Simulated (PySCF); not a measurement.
C4H14B2O2Si (SMILES CBOBO[Si](C)(C)C)

Input

```
{"job": {"kind": "nmr", "xc": "PBE0", "basis": "pcSseg-1"}, "charge": 0, "multiplicity": 1}
C      2.648421    -1.645157    -1.626670
B      2.461246    -1.346310    -0.070920
O      2.154343    -0.152297     0.358269
B      1.681065     1.039175     0.660607
O      0.363352     1.291159     0.695275
Si    -1.134341     0.683332     0.455512
C     -1.155215    -1.226079     0.439249
C     -2.178226     1.352986     1.902288
C     -1.748089     1.369508    -1.215643
H      2.049874    -2.498662    -1.937756
H      2.381460    -0.797112    -2.251881
H      3.683528    -1.903645    -1.841751
H      2.632726    -2.209773     0.721165
H      2.425616     1.916153     0.926460
H     -0.633037    -1.618252    -0.429402
H     -0.656528    -1.625176     1.318450
H     -2.164493    -1.625817     0.424084
H     -2.210627     2.438409     1.894894
H     -3.200771     0.994510     1.840519
H     -1.779338     1.045941     2.864930
H     -1.614743     2.446372    -1.266980
H     -1.207707     0.935415    -2.052514
H     -2.803269     1.162306    -1.363157
```

Command:

```sh
OMP_NUM_THREADS=1 python probes_run.py task.json out
```

Geometry: GFN2-xTB.

The calculation used PBE0/pcSseg-1, SCF density, gas phase, non-relativistic (PySCF).

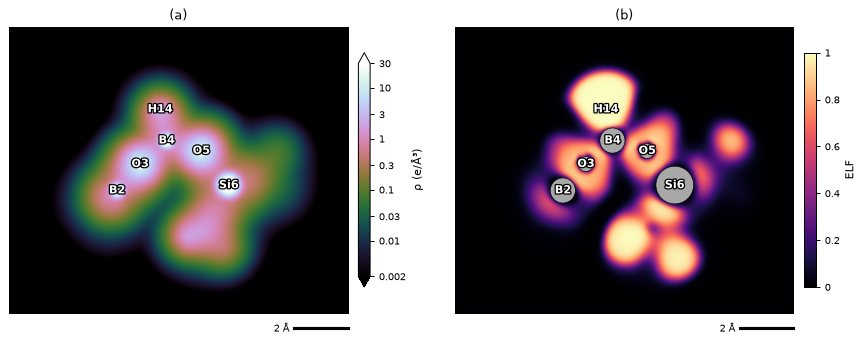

Figure 1. (a) total electron density; (b) ELF on the plane of atoms O5, B4 and H14. Grey discs cover the atomic cores in the ELF map.

### Interpret the plot.

Atoms in the plane: B, O, Si and H.
B–O (1.31 Å): ρ at the midpoint is about 2.3 e/Å³; the ELF peaks at about 0.90 between the atoms; a short, strongly polar bond.
Si–O (1.63 Å): the density is about 1.1 e/Å³ at the midpoint; the ELF peaks at about 0.85 between the atoms: a polar covalent bond.
B–H (1.18 Å): ρ at the midpoint is about 1.3 e/Å³; the ELF climbs to about 1 towards the hydrogen, as it does in any bond to H (a covalent bond by its length).
The ELF also peaks beside O5, away from the bonds: lone-pair regions.

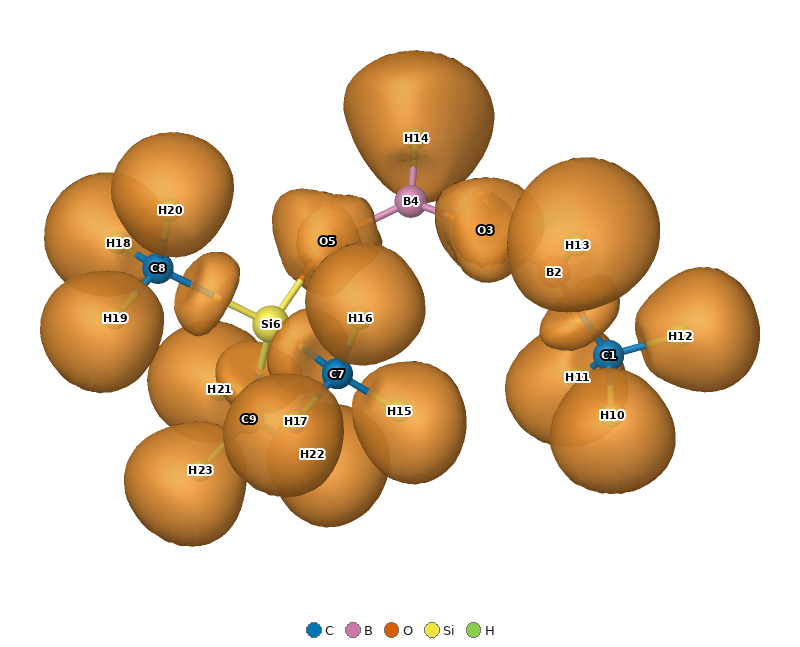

Figure 2. Isosurface of the electron localisation function at 0.8 (orange), seen at a tilt. Only the valence region is drawn (cores and ρ < 0.01 e/Å³ removed).

### What do the ELF domains correspond to?

At this value the surface marks out one region between bonded B–C atoms (shared pairs), three regions between bonded C–Si atoms (shared pairs), 14 regions around hydrogen nuclei and two regions on O in which the atom's valence shell and bonds are merged. Profiles from the grid: C–B (1.60 Å): the ELF peaks at about 1 between the atoms, as expected for a covalent bond.

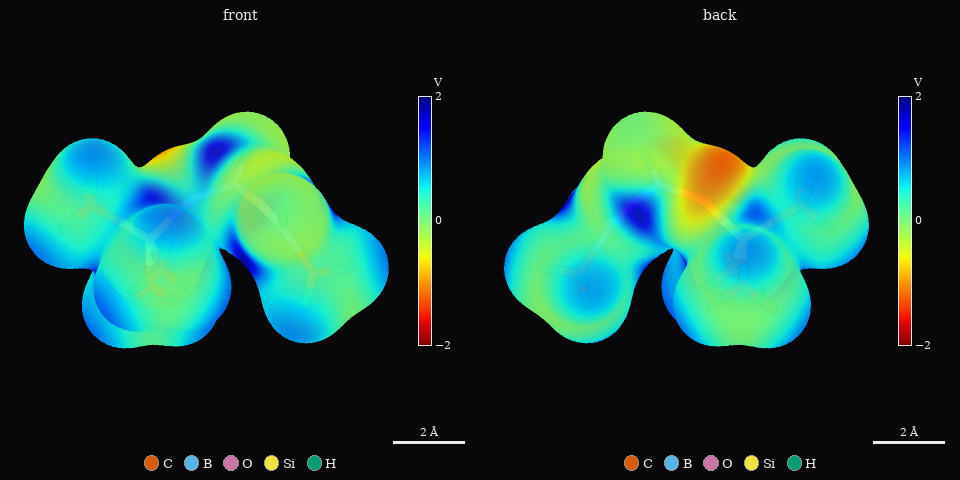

Figure 3. The molecular electrostatic potential painted on the density surface at 0.004 e/bohr³, seen from the front and from behind; the colour scale runs from red (negative) to blue (positive).

### Which sites attract a positive test charge, and which a negative one?

A positive charge is drawn to the negative regions and a negative charge to the positive ones. The most negative region (about −1.2 V) lies over O5, the most positive (about +1.8 V) over B2, B4 and Si6. O5 is a likely acceptor of a hydrogen bond.

Run time: the PBE0/pcSseg-1 NMR shielding run behind this (23 atoms in its input) took 70 s (wall time) on one thread of Arm Neoverse V1, with a peak memory of 1.1 GiB. The host was shared, so the time is rough.
